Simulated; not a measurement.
# Single-point calculation, with input and output: Ga$_{2}$As$_{3}$

- system: Ga$_{2}$As$_{3}$ (5 atoms in the cell)
- method: DFT PBE, scalar-relativistic, plane waves, PAW, no spin polarisation

The structure was made by a generator, so it may or may not be a known phase.

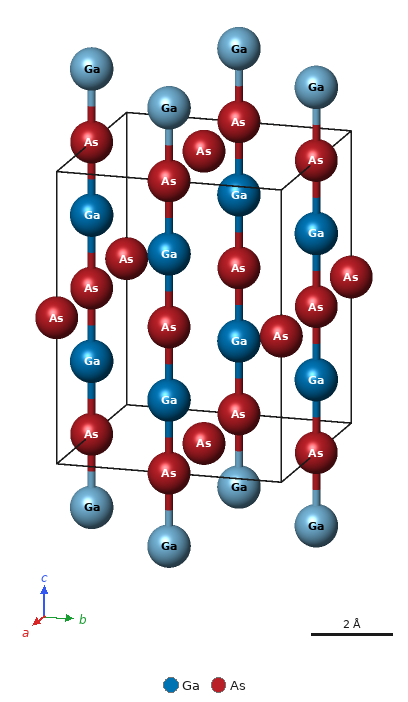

The input geometry (ball-and-stick view of the cell 2 times as large as that of the calculation, set on its symmetry axes, seen slightly off an axis; neighbours outside the cell are drawn fainter). An atom can appear more than once, as a periodic image.

## Input
```yaml
crystal:
  lattice:
    - [-2.90845834, 2.90845834, 3.74481835]
    - [2.90845834, -2.90845834, 3.74481835]
    - [2.90845834, 2.90845834, -3.74481835]
  atoms:
    - { symbol: Ga, position: [0.75, 0.25, 0.5] }
    - { symbol: Ga, position: [0.25, 0.75, 0.5] }
    - { symbol: As, position: [0.5, 0.0, 0.5] }
    - { symbol: As, position: [0.0, 0.5, 0.5] }
    - { symbol: As, position: [0.5, 0.5, 0.0] }
basis:
  ecutwfc: 420
kpoints:
  mp_grid: { grid: [4, 4, 4] }
hamiltonian:
  xc: pbe
scf:
  occupations: { method: gaussian, width: 0.1 }
  lower_state_search: "off"
output:
  forces: true
  stress: true
  eigenvalues: true
```

Run as:
```bash
dft run input.yaml --threads 1 --pin off --max-ram 2560MiB --backend cpu --events-out ev --progress --plain --runs-dir out
```

## Output
```
Engine: dft, x86_64-unknown-linux-gnu
Pseudopotentials: kind: paw
Pseudopotential: Ga, paw, valence charge 13, recommended cutoff 420 eV (normal), Ga.paw
Pseudopotential: As, paw, valence charge 15, recommended cutoff 420 eV (normal), As.paw
Functional definition: PBE
  parameter kappa = 0.804
  parameter beta = 0.06672455060314922
  exchange = pbe_x(kappa = kappa, mu = beta*pi^2/3)
  correlation = pbe_c(beta = beta)
Crystal: 5 atoms, lattice volume = 126.712 Å³
Basis set: ecut = 420 eV, 2485 PW (Γ), exchange–correlation on 80×80×80 points (8 copies of the dense FFT grid, shifted against one another)
Bands: 43, of which v1, the nominal top of the filled ones, is band 36 counted from 1 (35 counted from 0)
Symmetry: 16 space group operations
Space group: I4/mmm (ITA 139), of the structure as read, at distance tolerance 5.0e-5 Å
k-points: 13 of 64
Non-local potential: Ga, projectors of the file, l = 0: 2, l = 1: 2, l = 2: 3, l = 3: 1
Non-local potential: As, projectors of the file, l = 0: 2, l = 1: 2, l = 2: 3, l = 3: 1
PAW form: soft (Blöchl's): semilocal exchange-correlation on the pseudo side does not see the compensation charge
PAW one-centre angular grid: Ga, 590 points (default); XC on 64 Gauss nodes
PAW one-centre angular grid: As, 590 points (default); XC on 64 Gauss nodes
Initial density: superposition of atomic densities (neutral atoms: chi_scale 0, normalization atom), corrected by the library's trained network
Initial wavefunctions: pseudopotential atomic-orbital guess
Functional: x = pbe(κ = 0.804, μ = 0.2195149727645171), c = pbe(β = 0.06672455060314922)
SCF iter   1: F=—  HF=-22123.117443 eV  |F-HF|=—  |Δ(HF+E_count)|=         —  Δρ=5.94e-3  dr2=9.36e-2  ethr=1.77e-3  ⟨swp⟩=7.2  Hψ=2348  notcnv=0
preconditioner: auto → Kerker (q_TF=auto, 2.477 Å⁻¹)  [metal: Δε(μ)=0.086 eV  Ē_g=14.544 eV  σ=0.100 eV  W_gap=0.45  n_scr=26 (ndim 8)  ℏωp=21.1 eV  f_vac=0.147  D(μ)=0.76/eV (n_scr^D=0)]
SCF iter   2: F=—  HF=-22123.100713 eV  |F-HF|=—  |Δ(HF+E_count)|=   1.67e-2  Δρ=3.88e-3  dr2=3.56e-2  ethr=1.32e-4  ⟨swp⟩=2.4  Hψ=1072  notcnv=0  defer=5
preconditioner: auto → Resta (q_TF=auto, 2.477 Å⁻¹)  ε∞=3.1  [insulator: Δε(μ)=0.143 eV  Ē_g=14.624 eV  σ=0.100 eV  W_gap=0.65  n_scr=26 (ndim 8)  ℏωp=21.1 eV  f_vac=0.143  D(μ)=0.65/eV (n_scr^D=0)  ε∞_Penn≈3.1]
SCF iter   3: F=—  HF=-22123.094074 eV  |F-HF|=—  |Δ(HF+E_count)|=   6.64e-3  Δρ=1.98e-3  dr2=5.59e-3  ethr=5.01e-5  ⟨swp⟩=2.0  Hψ=818  notcnv=0  defer=2
automatic band count: iteration 3 solves 42 bands in place of 43: the levels show a gap, and the empty bands left out lie too high to hold charge; the band table lists the bands solved (type scf.n_extra_bands for more)
SCF iter   4: F=—  HF=-22123.090771 eV  |F-HF|=—  |Δ(HF+E_count)|=   3.30e-3  Δρ=4.79e-4  dr2=5.13e-4  ethr=7.87e-6  ⟨swp⟩=2.0  Hψ=801  notcnv=0  defer=2
SCF iter   5: F=—  HF=-22123.091141 eV  |F-HF|=—  |Δ(HF+E_count)|=   3.70e-4  Δρ=1.56e-4  dr2=6.95e-5  ethr=7.23e-7  ⟨swp⟩=3.0  Hψ=1023  notcnv=0  defer=2
SCF iter   6: F=—  HF=-22123.091176 eV  |F-HF|=—  |Δ(HF+E_count)|=   3.55e-5  Δρ=6.34e-5  dr2=8.10e-6  ethr=9.79e-8  ⟨swp⟩=2.0  Hψ=1000  notcnv=0  defer=6
SCF iter   7: F=—  HF=-22123.091192 eV  |F-HF|=—  |Δ(HF+E_count)|=   1.54e-5  Δρ=2.57e-5  dr2=1.20e-6  ethr=1.14e-8  ⟨swp⟩=2.0  Hψ=995  notcnv=0  defer=6
SCF iter   8: F=—  HF=-22123.091194 eV  |F-HF|=—  |Δ(HF+E_count)|=   2.06e-6  Δρ=1.06e-5  dr2=2.20e-7  ethr=1.69e-9  ⟨swp⟩=2.0  Hψ=998  notcnv=0  defer=6
SCF iter   9: F=-22123.091195 eV  HF=-22123.091195 eV  |F-HF|=3.07e-8  |Δ(HF+E_count)|=   7.21e-7  Δρ=3.08e-6  dr2=2.46e-8  ethr=1.41e-10  ⟨swp⟩=9.1  Hψ=2530  notcnv=0
SCF 1 converged in 9 iterations: F = -22123.091195 eV  dr2 = 2.46e-8
  greatest PAW one-centre occupation: 1.000 electrons in one spin orbital (limit 2), on the As atom at site 2 (counted from 0), in its partial waves of l = 2
SCF converged after 9 iterations
Free energy (F): -22123.091195 eV
Harris-Foulkes:  -22123.091195 eV  (|F-HF|=3.07e-8)
Internal energy: -22123.088146 eV  (E = F + TS)
E sigma→0 (E₀):  -22123.089670 eV
Entropy (-TS):   -0.003049 eV (-0.610 meV/atom)
Fermi energy:    7.366224 eV
--- Per-component energies (eV) ---
  E_band       = -1031.782349
  E_kinetic    = 556.636720
  E_local      = -11522.309916  (includes V_loc(G=0)·N_el)
  E_nonlocal   = -1167.233296
  E_hartree    = 5783.899488
  E_xc         = -384.349651
  E_vxc        = -364.069382  (∫ρ·V_xc dr)
  E_paw        = -9470.324273  (= ΣΔE_a)
  E_vpaw       = -102.603439  (= ΣTr[D̂ρ^β])
  E_aug_tail   = -0.000220  (compensation charges beyond the density's cutoff)
  E_ewald      = -5919.406999
  E_smearing   = -0.003049  (= −TS)
  E_closure    = 0.000000  (closes the sum)
  Σ components = -22123.091195   (vs F -22123.091195, Δ=0.00e0)
--- Forces (eV/Å), atoms counted from 1 ---
  atom   1  Ga     0.00000000     0.00000000     0.00000000
  atom   2  Ga     0.00000000    -0.00000000     0.00000000
  atom   3  As     0.00000000     0.00000000    -0.00000000
  atom   4  As     0.00000000     0.00000000     0.00000000
  atom   5  As    -0.00000000     0.00000000     0.00000000
  max |Σ_I F_I| component: 8.67e-19 eV/Å
--- Stress (GPa, compression-positive) ---
       -0.414717       0.000000       0.000000
        0.000000      -0.414717      -0.000000
        0.000000       0.000000     102.702985
  P = ⅓ Tr σ = 33.9579 GPa (339.579 kbar)
--- Band table (eV; the first three rows and the last of 13) ---
  k-point 0: bands = ["-29.4481", "-29.3790", "-29.2170", "-29.2170", "-29.1312", "-29.1312", "-28.9650", "-28.9636", "-28.9599", "-28.9593", "-28.0955", "-28.0943", "-27.9987", "-27.9987", "-27.9663", "-10.8639", "-10.4926", "-9.7772", "-9.7772", "-9.6686", "-9.6686", "-9.3437", "-9.3362", "-9.3290", "-9.3256", "-6.1309", "-4.9979", "-1.7225", "-1.3160", "2.1351", "2.8585", "2.8585", "4.8884", "4.8884", "6.7152", "6.7152", "6.7753", "7.2109", "10.9346", "11.1029", "11.2443", "11.2443"]
  k-point 1: bands = ["-29.4480", "-29.3790", "-29.2170", "-29.2169", "-29.1312", "-29.1311", "-28.9647", "-28.9638", "-28.9597", "-28.9591", "-28.0959", "-28.0944", "-27.9987", "-27.9987", "-27.9665", "-10.8531", "-10.4929", "-9.7789", "-9.7726", "-9.6705", "-9.6684", "-9.3394", "-9.3340", "-9.3309", "-9.3300", "-5.8849", "-5.1262", "-2.4259", "-1.4749", "2.2357", "3.5857", "3.6550", "4.4238", "5.2950", "5.3095", "7.5699", "7.7366", "8.6375", "9.2845", "9.2998", "11.9177", "12.5300"]
  k-point 2: bands = ["-29.4479", "-29.3790", "-29.2170", "-29.2168", "-29.1313", "-29.1311", "-28.9644", "-28.9641", "-28.9595", "-28.9589", "-28.0963", "-28.0944", "-27.9987", "-27.9987", "-27.9666", "-10.8425", "-10.4932", "-9.7806", "-9.7680", "-9.6725", "-9.6682", "-9.3351", "-9.3344", "-9.3328", "-9.3319", "-5.5494", "-5.2459", "-3.1207", "-1.6197", "2.3474", "3.3984", "4.4849", "4.7757", "6.2856", "6.6471", "6.6835", "6.8031", "8.0022", "9.3476", "9.6591", "11.8708", "13.2840"]
  k-point 12: bands = ["-29.4479", "-29.3792", "-29.2170", "-29.2170", "-29.1311", "-29.1311", "-28.9648", "-28.9638", "-28.9599", "-28.9593", "-28.0956", "-28.0943", "-27.9987", "-27.9987", "-27.9663", "-10.8277", "-10.4937", "-9.7693", "-9.7693", "-9.6719", "-9.6719", "-9.3428", "-9.3388", "-9.3287", "-9.3257", "-5.7951", "-5.2509", "-2.0143", "-1.7642", "1.8027", "1.8027", "2.4731", "5.9263", "5.9263", "7.0234", "8.5756", "8.8596", "8.8596", "10.8065", "11.0101", "11.0101", "12.7414"]
```

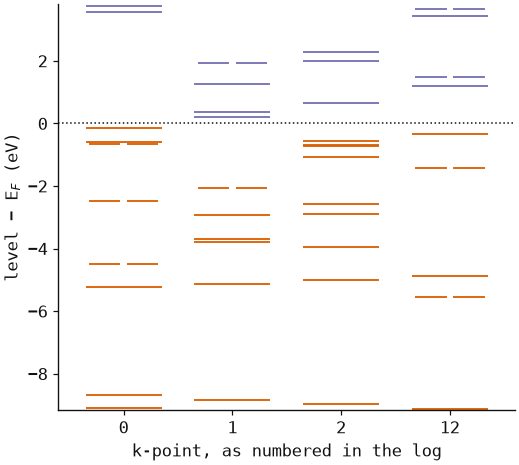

Kohn–Sham levels near the Fermi level (dotted) at the few k-points that the log prints; levels within 0.02 eV of each other stand side by side. The system is metallic on the full mesh.

## Summary

- outcome: converged
- space group (tolerance 0.01 Å): I4/mmm (139)
- electrons treated: 71
- free energy: −22123.0912 eV
- Fermi energy: 7.366 eV
- gap on the k-point mesh: none (metallic)
- pressure: 33.96 GPa
- largest force (length of the vector): under 0.001 eV/Å
- hardware: 1 thread of Intel Xeon @ 2.50GHz (Skylake/Cascade Lake), 16 GiB of memory available, shared host
- wall time: 4.6 s
- peak memory: 0.54 GiB
